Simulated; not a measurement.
**Rb2Mn: one candidate structure**

Where does Rb2Mn go from the start given, 2H molybdenite type (P6_3/mmc, No. 194)?

Computed with an electronic-structure code (DFT PBE, scalar-relativistic, plane waves, PAW, unless a step's input says otherwise).

## (1) The system as given

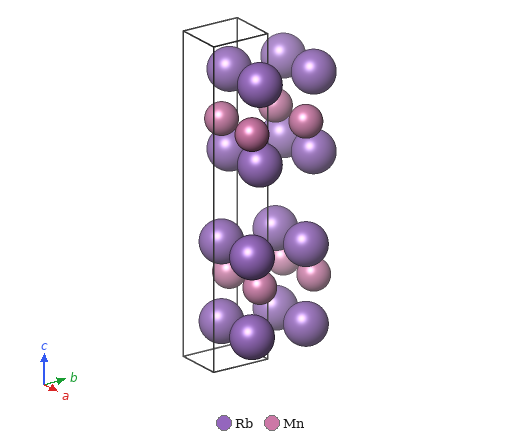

Start, viewed slightly off an axis; rubidium purple, manganese pink. 2×2×1 cells are drawn.

Coordinates:

```cif
data_structure
_symmetry_space_group_name_H-M 'P 1'
_symmetry_Int_Tables_number 1
_cell_length_a 3.7574
_cell_length_b 3.7574
_cell_length_c 14.6146
_cell_angle_alpha 90.000
_cell_angle_beta 90.000
_cell_angle_gamma 120.000
_cell_volume 178.68
loop_
_atom_site_label
_atom_site_type_symbol
_atom_site_fract_x
_atom_site_fract_y
_atom_site_fract_z
_atom_site_occupancy
Rb1 Rb 0.33333 0.66667 0.62750 1
Rb2 Rb 0.66667 0.33333 0.12750 1
Rb3 Rb 0.33333 0.66667 0.87250 1
Rb4 Rb 0.66667 0.33333 0.37250 1
Mn1 Mn 0.33333 0.66667 0.25000 1
Mn2 Mn 0.66667 0.33333 0.75000 1
```

## (2) A first look at the start

input.yaml

```yaml
crystal:
  lattice:
    - [3.757353295, 0.0, 0.0]
    - [-1.8786766475, 3.2539634045, 0.0]
    - [0.0, 0.0, 14.6145635418]
  atoms:
    - { symbol: Rb, position: [0.3333333333, 0.6666666667, 0.6275] }
    - { symbol: Rb, position: [0.6666666667, 0.3333333333, 0.1275] }
    - { symbol: Rb, position: [0.3333333333, 0.6666666667, 0.8725] }
    - { symbol: Rb, position: [0.6666666667, 0.3333333333, 0.3725] }
    - { symbol: Mn, position: [0.3333333333, 0.6666666667, 0.25], spin: 4.0 }
    - { symbol: Mn, position: [0.6666666667, 0.3333333333, 0.75], spin: 4.0 }
basis:
  ecutwfc: 420
kpoints:
  mp_grid: { grid: [6, 6, 2] }
hamiltonian:
  xc: pbe
scf:
  occupations: { method: gaussian, width: 0.1 }
  lower_state_search: "off"
output:
  forces: true
  stress: true
  eigenvalues: true
  populations: true
magnetization:
  spin_polarized: true
```

The run is started by

```sh
$ dft run input.yaml --threads 1 --pin off --max-ram 2560MiB --backend cpu --events-out ev --progress --plain --runs-dir out
```

Log, cut to the lines that bear on the results:

```text
Warning: RAYON_NUM_THREADS=1 ignored (pool sized by the plan → 1); use --threads N
[...]
Pseudopotentials: kind: paw
Pseudopotential: Rb, paw, valence charge 9, recommended cutoff 420 eV (normal), Rb.paw
Pseudopotential: Mn, paw, valence charge 15, recommended cutoff 420 eV (normal), Mn.paw
Functional definition: PBE
[...]
Crystal: 6 atoms, lattice volume = 178.682 Å³
Basis set: ecut = 420 eV, 3529 PW (Γ), exchange–correlation on 54×54×200 points (8 copies of the dense FFT grid, shifted against one another)
Bands: 45, of which v1, the nominal top of the filled ones, is band 33 counted from 1 (32 counted from 0)
Symmetry: 24 space group operations
Space group: P63/mmc (ITA 194), of the structure as read, at distance tolerance 5.6e-5 Å
[...]
  atom   3  Rb     0.00000000    -0.00000000     2.37437031
  atom   4  Rb    -0.00000000    -0.00000000     2.37437031
  atom   5  Mn    -0.00000000    -0.00000000     0.00000000
  atom   6  Mn     0.00000000     0.00000000     0.00000000
[...]
--- Stress (GPa, compression-positive) ---
       11.455938       0.000000      -0.000000
        0.000000      11.455938       0.000000
       -0.000000       0.000000      17.628017
  P = ⅓ Tr σ = 13.5133 GPa (135.133 kbar)
--- Band table (eV; the first three rows and the last of 28) ---
[...]
--- Löwdin populations: 6 sites ---
  site symbol       q [e]    m [muB]
     0     Rb      8.6000    -0.1207
     1     Rb      8.6000    -0.1207
     2     Rb      8.6000    -0.1207
     3     Rb      8.6000    -0.1207
     4     Mn     15.1780     3.8784
     5     Mn     15.1780     3.8784
  spilling = 0.018845 (of n_electrons = 66.000000)
```

Run time: 15 s. Hardware: 1 thread of Intel Xeon Platinum 8488C (Sapphire Rapids), shared host; peak memory 0.6 GiB.

Per atom:

| atom | moment in the atom's sphere (μB) | Löwdin electrons |
| --- | --- | --- |
| Rb1 | 0.00 | 8.60 |
| Rb2 | 0.00 | 8.60 |
| Rb3 | 0.00 | 8.60 |
| Rb4 | 0.00 | 8.60 |
| Mn5 | 3.59 | 15.18 |
| Mn6 | 3.59 | 15.18 |

The Löwdin counts miss 1.24 of the 66 electrons, which the atomic orbitals do not span, so they are no charges.

From the probe: pressure 13.5 GPa, largest force 2.37 eV/Å, gap on this mesh none (metal). Stress or forces are large, so a loose relaxation on a coarse mesh comes first.

## (3) Coarse relaxation

input.yaml, as its differences from that of step 2:

```diff
@@ -10,4 +10,4 @@
     - { symbol: Rb, position: [0.6666666667, 0.3333333333, 0.3725] }
-    - { symbol: Mn, position: [0.3333333333, 0.6666666667, 0.25], spin: 4.0 }
-    - { symbol: Mn, position: [0.6666666667, 0.3333333333, 0.75], spin: 4.0 }
+    - { symbol: Mn, position: [0.3333333333, 0.6666666667, 0.25], spin: 3.95 }
+    - { symbol: Mn, position: [0.6666666667, 0.3333333333, 0.75], spin: 3.95 }
 basis:
@@ -28 +28,6 @@
   spin_polarized: true
+relax:
+  adjacent_minimum: "off"
+  f_tol: 0.04
+  max_steps: 70
+  cell: { stress_tol: 0.4 }
```

The run is started by

```sh
$ dft run input.yaml --threads 1 --pin off --max-ram 2560MiB --backend cpu --events-out ev --progress --plain --runs-dir out
```

Log:

```text
Warning: RAYON_NUM_THREADS=1 ignored (pool sized by the plan → 1); use --threads N
Engine: dft, x86_64-unknown-linux-gnu
[... 4 set-up lines as earlier in the session ...]
  parameter kappa = 0.804
  parameter beta = 0.06672455060314922
  exchange = pbe_x(kappa = kappa, mu = beta*pi^2/3)
  correlation = pbe_c(beta = beta)
Crystal: 6 atoms, lattice volume = 178.682 Å³
Basis set: ecut = 420 eV, 3529 PW (Γ), exchange–correlation on 54×54×200 points (8 copies of the dense FFT grid, shifted against one another)
Bands: 45, of which v1, the nominal top of the filled ones, is band 33 counted from 1 (32 counted from 0)
[... 2 set-up lines as earlier in the session ...]
Magnetic group: BNS 194.263 (UNI 1493), of the structure as read, at distance tolerance 5.6e-5 Å
k-points: 14 of 72
Non-local potential: Rb, projectors of the file, l = 0: 3, l = 1: 2, l = 2: 2
Non-local potential: Mn, projectors of the file, l = 0: 3, l = 1: 2, l = 2: 3, l = 3: 1
PAW form: soft (Blöchl's): semilocal exchange-correlation on the pseudo side does not see the compensation charge
PAW one-centre angular grid: Rb, 110 points (default); XC on 64 Gauss nodes
PAW one-centre angular grid: Mn, 590 points (default); XC on 64 Gauss nodes
Initial density: superposition of atomic densities (chi_scale 0.1, normalization cell, long waves kept (reshape's long-wave potential 0.03 eV rms))
Starting moments: Σ|m| = 7.9 μB on 2 of 6 sites
Initial wavefunctions: pseudopotential atomic-orbital guess
Functional: x = pbe(κ = 0.804, μ = 0.2195149727645171), c = pbe(β = 0.06672455060314922)
SCF iter   1: F=—  HF=-20857.992245 eV  |F-HF|=—  |Δ(HF+E_count)|=         —  Δρ=7.67e-2 (↑1.95e-2 ↓7.67e-2)  dr2=2.60e1  dr2_m=1.46e0  M=6.021 μB ∫|m|=6.616 μB  β_m=0.30  ethr=3.10e-3  ⟨swp⟩=8.4  Hψ=5528  notcnv=0  defer=2
preconditioner: auto → Kerker (q_TF=auto, 2.311 Å⁻¹)  [metal: Δε(μ)=0.004 eV  Ē_g=9.700 eV  σ=0.100 eV  W_gap=0.02  n_scr=40 (ndim 8)  ℏωp=18.0 eV  f_vac=0.000  D(μ)=17.77/eV (n_scr^D=252)]
spin=Collinear: Kerker preconditioning applied to the charge; magnetization (m = ρ↑ − ρ↓) channel mixes plain (no charge-response kernel on spin).
SCF iter   2: F=—  HF=-20856.664342 eV  |F-HF|=—  |Δ(HF+E_count)|=    1.33e0  Δρ=3.04e-2 (↑3.04e-2 ↓1.83e-2)  dr2=2.92e0  dr2_m=1.35e-1  M=7.318 μB ∫|m|=8.271 μB  β_m=0.30  ethr=3.10e-3  ⟨swp⟩=3.6  Hψ=2843  notcnv=0  defer=97
SCF iter   3: F=—  HF=-20856.301512 eV  |F-HF|=—  |Δ(HF+E_count)|=   3.63e-1  Δρ=1.42e-2 (↑9.64e-3 ↓1.42e-2)  dr2=1.71e0  dr2_m=1.45e-1  M=6.912 μB ∫|m|=7.914 μB  β_m=0.30  ethr=3.10e-3  ⟨swp⟩=2.5  Hψ=1891  notcnv=0  defer=100
Mixer restart at iter 3: flushing history
spin-set hold released at iteration 3 (the charge has settled, or the pull on large starting moments outlasts its swing): the magnetisation degrees of freedom join the quasi-Newton model from the next iteration; the mixer history was flushed
SCF iter   4: F=—  HF=-20856.247855 eV  |F-HF|=—  |Δ(HF+E_count)|=   5.37e-2  Δρ=1.04e-2 (↑7.89e-3 ↓1.04e-2)  dr2=1.12e0  dr2_m=7.56e-2  M=6.915 μB ∫|m|=8.000 μB  β_m=0.65  ethr=2.58e-3  ⟨swp⟩=1.4  Hψ=1218  notcnv=0  defer=96
SCF iter   5: F=—  HF=-20856.143565 eV  |F-HF|=—  |Δ(HF+E_count)|=   1.04e-1  Δρ=5.23e-3 (↑5.23e-3 ↓2.97e-3)  dr2=2.20e-1  dr2_m=3.36e-3  M=6.874 μB ∫|m|=8.231 μB  β_m=0.59  ethr=1.70e-3  ⟨swp⟩=2.9  Hψ=1782  notcnv=0  defer=96
SCF iter   6: F=—  HF=-20856.139271 eV  |F-HF|=—  |Δ(HF+E_count)|=   4.29e-3  Δρ=7.61e-3 (↑2.01e-3 ↓7.61e-3)  dr2=1.60e-1  dr2_m=1.62e-2  M=6.942 μB ∫|m|=8.471 μB  β_m=0.68  ethr=3.33e-4  ⟨swp⟩=2.5  Hψ=1887  notcnv=0  defer=107
SCF iter   7: F=—  HF=-20856.130301 eV  |F-HF|=—  |Δ(HF+E_count)|=   8.97e-3  Δρ=1.13e-3 (↑1.13e-3 ↓7.06e-4)  dr2=1.43e-2  dr2_m=5.67e-4  M=6.885 μB ∫|m|=8.416 μB  β_m=0.70  ethr=2.42e-4  ⟨swp⟩=2.0  Hψ=1647  notcnv=0  defer=109
SCF iter   8: F=—  HF=-20856.130852 eV  |F-HF|=—  |Δ(HF+E_count)|=   5.51e-4  Δρ=7.72e-4 (↑7.72e-4 ↓6.08e-4)  dr2=5.36e-3  dr2_m=7.57e-5  M=6.879 μB ∫|m|=8.456 μB  β_m=0.84  ethr=2.16e-5  ⟨swp⟩=1.6  Hψ=1279  notcnv=0  defer=109
SCF iter   9: F=—  HF=-20856.130847 eV  |F-HF|=—  |Δ(HF+E_count)|=   4.47e-6  Δρ=1.07e-4 (↑1.07e-4 ↓8.03e-5)  dr2=6.58e-5  dr2_m=5.31e-6  M=6.879 μB ∫|m|=8.490 μB  β_m=0.92  ethr=8.12e-6  ⟨swp⟩=1.7  Hψ=1236  notcnv=0  defer=109
SCF iter  10: F=—  HF=-20856.130899 eV  |F-HF|=—  |Δ(HF+E_count)|=   5.22e-5  Δρ=3.54e-5 (↑1.70e-5 ↓3.54e-5)  dr2=4.23e-6  dr2_m=4.89e-7  M=6.878 μB ∫|m|=8.495 μB  β_m=0.96  ethr=9.97e-8  ⟨swp⟩=2.1  Hψ=1564  notcnv=0  defer=109
SCF iter  11: F=—  HF=-20856.130906 eV  |F-HF|=—  |Δ(HF+E_count)|=   6.54e-6  Δρ=1.74e-5 (↑5.65e-6 ↓1.74e-5)  dr2=1.20e-6  dr2_m=9.65e-8  M=6.877 μB ∫|m|=8.495 μB  β_m=0.98  ethr=6.40e-9  ⟨swp⟩=2.1  Hψ=1767  notcnv=0  defer=109
SCF iter  12: F=—  HF=-20856.130906 eV  |F-HF|=—  |Δ(HF+E_count)|=   1.80e-7  Δρ=4.26e-6 (↑2.57e-6 ↓4.26e-6)  dr2=1.38e-7  dr2_m=4.19e-9  M=6.877 μB ∫|m|=8.495 μB  β_m=0.99  ethr=1.82e-9  ⟨swp⟩=2.0  Hψ=1399  notcnv=0  defer=109
iter 13 did not close the SCF: its close was put off until two iterations running show no level that it waits for move by more than its bar (scf_convergence_deferred on its scf_iter line)
SCF iter  13: F=-20856.130906 eV  HF=-20856.130906 eV  |F-HF|=3.75e-9  |Δ(HF+E_count)|=   1.95e-8  Δρ=1.41e-6 (↑9.50e-7 ↓1.41e-6)  dr2=6.84e-9  dr2_m=1.33e-9  M=6.877 μB ∫|m|=8.495 μB  β_m=0.99  ethr=1.52e-10  ⟨swp⟩=11.8  Hψ=6196  notcnv=0
iter 14 did not close the SCF: its close was put off until two iterations running show no level that it waits for move by more than its bar (scf_convergence_deferred on its scf_iter line)
SCF iter  14: F=-20856.130906 eV  HF=-20856.130906 eV  |F-HF|=5.09e-11  |Δ(HF+E_count)|=   6.56e-9  Δρ=6.13e-7 (↑6.13e-7 ↓3.51e-7)  dr2=1.30e-9  dr2_m=2.08e-10  M=6.877 μB ∫|m|=8.495 μB  β_m=1.00  ethr=1.04e-11  ⟨swp⟩=1.6  Hψ=3156  notcnv=0
SCF iter  15: F=-20856.130906 eV  HF=-20856.130906 eV  |F-HF|=2.98e-10  |Δ(HF+E_count)|=  8.95e-10  Δρ=2.24e-7 (↑2.02e-7 ↓2.24e-7)  dr2=3.77e-10  dr2_m=2.93e-12  M=6.877 μB ∫|m|=8.495 μB  ethr=1.97e-12  ⟨swp⟩=1.3  Hψ=3169  notcnv=0
SCF 1 converged in 15 iterations: F = -20856.130906 eV  dr2 = 3.77e-10
relax step   1: F+E_penalty+E_count = -20856.13090602 eV  Δ(F+E_penalty+E_count) = +0.000e0 eV  max|allowed force component| = 2.374e0 eV/Å  Δτ_max = 0.0000 Å  P = +13.513 GPa  Ω = 178.682 Å³  (15 SCF iters, dr2 threshold 1.00e-7 eV, accepted)
[... from here on, the SCF cycles and remarks between the steps are left out ...]
relax step   2: F+E_penalty+E_count = -20858.80754070 eV  Δ(F+E_penalty+E_count) = -2.677e0 eV  max|allowed force component| = 9.832e-1 eV/Å  Δτ_max = 0.1867 Å  P = +7.532 GPa  Ω = 200.016 Å³  energy of the carried Pulay correction = -1.476e-3 eV  (11 SCF iters, dr2 threshold 6.00e-7 eV, accepted)
relax step   3: F+E_penalty+E_count = -20859.83917280 eV  Δ(F+E_penalty+E_count) = -1.032e0 eV  max|allowed force component| = 5.105e-1 eV/Å  Δτ_max = 0.0623 Å  P = +5.296 GPa  Ω = 219.998 Å³  energy of the carried Pulay correction = -2.716e-3 eV  (16 SCF iters, dr2 threshold 6.00e-7 eV, accepted)
relax step   4: F+E_penalty+E_count = -20860.54934913 eV  Δ(F+E_penalty+E_count) = -7.102e-1 eV  max|allowed force component| = 2.418e-1 eV/Å  Δτ_max = 0.0396 Å  P = +3.250 GPa  Ω = 242.995 Å³  energy of the carried Pulay correction = -4.001e-3 eV  (11 SCF iters, dr2 threshold 6.00e-7 eV, accepted)
relax step   5: F+E_penalty+E_count = -20860.93458444 eV  Δ(F+E_penalty+E_count) = -3.852e-1 eV  max|allowed force component| = 7.982e-2 eV/Å  Δτ_max = 0.0228 Å  P = +1.452 GPa  Ω = 266.856 Å³  energy of the carried Pulay correction = -5.196e-3 eV  (11 SCF iters, dr2 threshold 6.00e-7 eV, accepted)
relax step   6: F+E_penalty+E_count = -20861.03122151 eV  Δ(F+E_penalty+E_count) = -9.664e-2 eV  max|allowed force component| = 2.906e-2 eV/Å  Δτ_max = 0.0067 Å  P = -0.172 GPa  Ω = 290.856 Å³  energy of the carried Pulay correction = -6.280e-3 eV  (12 SCF iters, dr2 threshold 6.00e-7 eV, accepted)
relax step   7: F+E_penalty+E_count = -20861.29802390 eV  Δ(F+E_penalty+E_count) = -2.668e-1 eV  max|allowed force component| = 2.495e-2 eV/Å  Δτ_max = 0.0000 Å  P = +1.216 GPa  Ω = 290.856 Å³  stress off target by 1.76e0 GPa  SCF on the basis re-selected at this cell (its energy is not comparable with the rows above)  (11 SCF iters)
relax step   8: F+E_penalty+E_count = -20861.42174750 eV  Δ(F+E_penalty+E_count) = -1.237e-1 eV  max|allowed force component| = 4.601e-3 eV/Å  Δτ_max = 0.0110 Å  P = +0.697 GPa  Ω = 310.842 Å³  energy of the carried Pulay correction = -1.264e-3 eV  (9 SCF iters, dr2 threshold 6.00e-7 eV, accepted)
relax step   9: F+E_penalty+E_count = -20861.49856839 eV  Δ(F+E_penalty+E_count) = -7.682e-2 eV  max|allowed force component| = 2.429e-3 eV/Å  Δτ_max = 0.0282 Å  P = +0.206 GPa  Ω = 337.373 Å³  energy of the carried Pulay correction = -3.915e-3 eV  (8 SCF iters, dr2 threshold 6.00e-7 eV, accepted)
relax step  10: F+E_penalty+E_count = -20861.50772971 eV  Δ(F+E_penalty+E_count) = -9.161e-3 eV  max|allowed force component| = 3.878e-5 eV/Å  Δτ_max = 0.0140 Å  P = +0.015 GPa  Ω = 350.024 Å³  energy of the carried Pulay correction = -5.180e-3 eV  (11 SCF iters, accepted)
relax step  11: F+E_penalty+E_count = -20861.51229090 eV  Δ(F+E_penalty+E_count) = -4.561e-3 eV  max|allowed force component| = 1.192e-4 eV/Å  Δτ_max = 0.0000 Å  P = +0.028 GPa  Ω = 350.024 Å³  stress off target by 9.83e-2 GPa  SCF on the basis re-selected at this cell (its energy is not comparable with the rows above)  (7 SCF iters)
basis re-selected at this cell: Δ(F+E_penalty+E_count) = -4.561e-3 eV, ΔP = +0.013 GPa vs the last step (what re-selecting the basis moved, of the pressure what is left beyond the Pulay correction that the steps carried, after the strain that the cell walked since its last selection, with what the two solves' SCF thresholds leave and, on support functions, any second-order correction that the steps lacked; it is no measure of the basis error at this ecutwfc). The dense FFT grid was sized anew with the basis: this SCF ran on 32×32×135 points, the steps before it on 30×30×125, so part of this shift can come from that change (see relax.cell in the input reference). This SCF's stress stands 9.83e-2 GPa from its target on what of the cell is left free (relax.cell.stress_tol is 4.00e-1 GPa) and its largest allowed force component is 1.19e-4 eV/Å (relax.f_tol is 4.00e-2 eV/Å): within both
SCF converged after 7 iterations
Magnetization: 8.7346 μB (37.3673 up, 28.6327 down)
Absolute magnetization: 9.7815 μB (∫|ρ↑−ρ↓|, with the PAW one-centre terms)
Spin contamination: 0.5792 ħ² per cell (⟨S²⟩ above its minimum at these occupations)
Per-site moments (μB) at R_I (Å): [(-0.024179115800850182, 1.566753899897516), (-0.02417911580085135, 1.5667538998975168), (-0.02417911580085159, 1.5667538998975168), (-0.024179115800852254, 1.566753899897517), (4.5604462033130835, 1.5667538998975168), (4.560446203313084, 1.566753899897516)]
Free energy (F): -20861.512291 eV
Harris-Foulkes:  -20861.512291 eV  (|F-HF|=2.07e-10)
Internal energy: -20861.460666 eV  (E = F + TS)
E sigma→0 (E₀):  -20861.486478 eV
Entropy (-TS):   -0.051625 eV (-8.604 meV/atom)
Fermi energy:    3.404617 eV
--- Per-component energies (eV) ---
  E_band       = -1253.947016
  E_kinetic    = 1357.107117
  E_local      = -9779.714866  (includes V_loc(G=0)·N_el)
  E_nonlocal   = 1203.367044
  E_hartree    = 3776.540704
  E_xc         = -734.974818
  E_vxc        = -818.824884  (∫ρ·V_xc dr)
  E_paw        = -13087.236564  (= ΣΔE_a)
  E_vpaw       = -768.962793  (= ΣTr[D̂ρ^β])
  E_aug_tail   = -0.000023  (compensation charges beyond the density's cutoff)
  E_ewald      = -3596.549261
  E_smearing   = -0.051625  (= −TS)
  E_closure    = -0.000000  (closes the sum)
  Σ components = -20861.512291   (vs F -20861.512291, Δ=0.00e0)
--- Forces (eV/Å), atoms counted from 1 ---
  atom   1  Rb     0.00000000     0.00000000     0.00011920
  atom   2  Rb    -0.00000000    -0.00000000     0.00011920
  atom   3  Rb     0.00000000     0.00000000    -0.00011920
  atom   4  Rb    -0.00000000    -0.00000000    -0.00011920
  atom   5  Mn     0.00000000    -0.00000000     0.00000000
  atom   6  Mn     0.00000000     0.00000000    -0.00000000
  max |Σ_I F_I| component: 2.80e-17 eV/Å
--- Stress (GPa, compression-positive) ---
       -0.007223       0.000000      -0.000000
        0.000000      -0.007223      -0.000000
       -0.000000      -0.000000       0.098302
  P = ⅓ Tr σ = 0.0280 GPa (0.280 kbar)
--- Band table (eV; the first three rows and the last of 28) ---
  k-point 0 ↑: bands = ["-78.7508", "-78.7508", "-47.5761", "-47.5761", "-47.5761", "-47.5761", "-47.3660", "-47.3659", "-25.1370", "-25.1368", "-25.1351", "-25.1349", "-9.2772", "-9.2593", "-9.2225", "-9.2041", "-9.1554", "-9.1554", "-9.1547", "-9.1547", "-9.1512", "-9.1512", "-9.1505", "-9.1505", "-0.1747", "-0.0998", "0.0445", "0.0445", "0.0446", "0.0446", "0.1073", "0.1073", "0.1074", "0.1074", "0.2575", "0.2750", "1.6464", "2.4855", "2.5532", "4.2240", "4.3275", "5.9114", "6.3837", "7.0550", "7.0550"]
[... 3 lines left out ...]
--- Relaxed structure (9 steps of the walk, 9 accepted, 2 SCFs on fresh bases) ---
  F+E_penalty+E_count = -20861.51229090 eV   max|allowed force component| = 1.192e-4 eV/Å   (the final SCF, on the basis selected at the relaxed cell)
  cell:  # Å, volume = 350.0244 Å³
    - [4.526285440440525, 8.565204640411011e-34, -3.8543420881849546e-34]
    - [-2.2631427202202623, 3.9198781762011308, -4.006976801674157e-34]
    - [-1.6657566861183124e-34, -2.6652106977893e-33, 19.728036349080856]
  atoms:
    - { symbol: Rb, position: [0.3333333333333333, 0.6666666666666666, 0.6102853098926244] }
    - { symbol: Rb, position: [0.6666666666666666, 0.3333333333333333, 0.11028530989262439] }
    - { symbol: Rb, position: [0.3333333333333333, 0.6666666666666666, 0.8897146901073755] }
    - { symbol: Rb, position: [0.6666666666666666, 0.3333333333333333, 0.3897146901073755] }
    - { symbol: Mn, position: [0.3333333333333333, 0.6666666666666666, 0.24999999999999997] }
    - { symbol: Mn, position: [0.6666666666666666, 0.3333333333333333, 0.7499999999999999] }
--- Löwdin populations: 6 sites ---
  site symbol       q [e]    m [muB]
     0     Rb      8.8652    -0.0784
     1     Rb      8.8652    -0.0784
     2     Rb      8.8652    -0.0784
     3     Rb      8.8652    -0.0784
     4     Mn     14.9463     4.6758
     5     Mn     14.9463     4.6758
  spilling = 0.009796 (of n_electrons = 66.000000)
```

Run time: 3.5 min. Hardware: 1 thread of Intel Xeon Platinum 8488C (Sapphire Rapids), shared host; peak memory 0.82 GiB.

Relaxation path:

| step | energy from step 1 (eV/cell) | largest force component (eV/Å) | pressure (GPa) | volume (Å³) |
| --- | --- | --- | --- | --- |
| 1 | 0.0000 | 2.3744 | 13.51 | 178.68 |
| 2 | -2.6766 | 0.9832 | 7.53 | 200.02 |
| 3 | -3.7083 | 0.5105 | 5.30 | 220.00 |
| 4 | -4.4184 | 0.2418 | 3.25 | 242.99 |
| 5 | -4.8037 | 0.0798 | 1.45 | 266.86 |
| 6 | -4.9003 | 0.0291 | -0.17 | 290.86 |
| 7 | -5.1671 | 0.0250 | 1.22 | 290.86 |
| 8 | -5.2908 | 0.0046 | 0.70 | 310.84 |
| 9 | -5.3677 | 0.0024 | 0.21 | 337.37 |
| 10 | -5.3768 | 0.0000 | 0.01 | 350.02 |
| 11 | -5.3814 | 0.0001 | 0.03 | 350.02 |

Step 1 is the start. Steps 7, 11 each repeat the geometry before them on a plane-wave basis chosen anew, so the energy can jump there without any move.

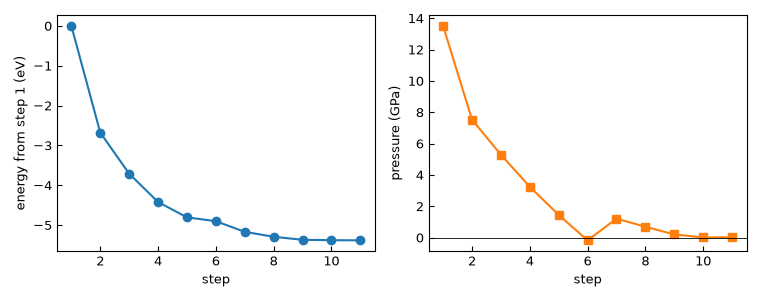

Energy and pressure along the relaxation.

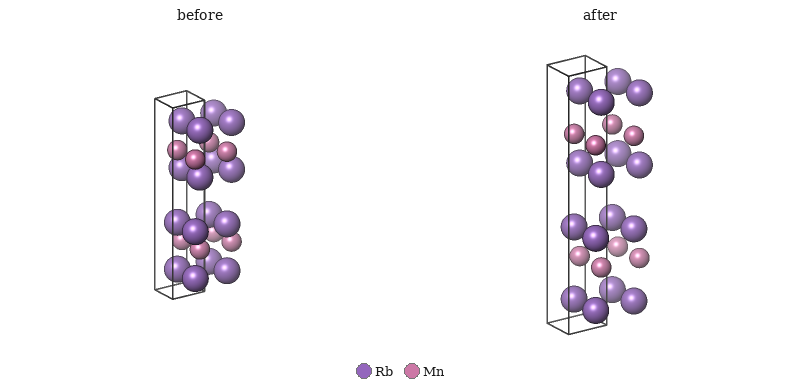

The structure before (left) and after (right) the relaxation, drawn at the same scale.

|  | before | after | change |
| --- | --- | --- | --- |
| a (Å) | 3.757 | 4.526 | +20.5 % |
| b (Å) | 3.757 | 4.526 | +20.5 % |
| c (Å) | 14.615 | 19.728 | +35.0 % |
| volume (Å³/atom) | 29.78 | 58.34 | +95.9 % |
| shortest distance (Å) | 2.813 | 3.798 | +35.0 % |
| space group (0.01 Å) | P6_3/mmc | P6_3/mmc | same |

Forces and stress were held to the start's 24 operations: a distortion of lower symmetry was not tested.

By site:

| atom | moment in the atom's sphere (μB) | Löwdin electrons |
| --- | --- | --- |
| Rb1 | -0.02 | 8.87 |
| Rb2 | -0.02 | 8.87 |
| Rb3 | -0.02 | 8.87 |
| Rb4 | -0.02 | 8.87 |
| Mn5 | 4.56 | 14.95 |
| Mn6 | 4.56 | 14.95 |

The Löwdin counts miss 0.65 of the 66 electrons, which the atomic orbitals do not span, so they are no charges.

(Continued in part 2 of 3.)
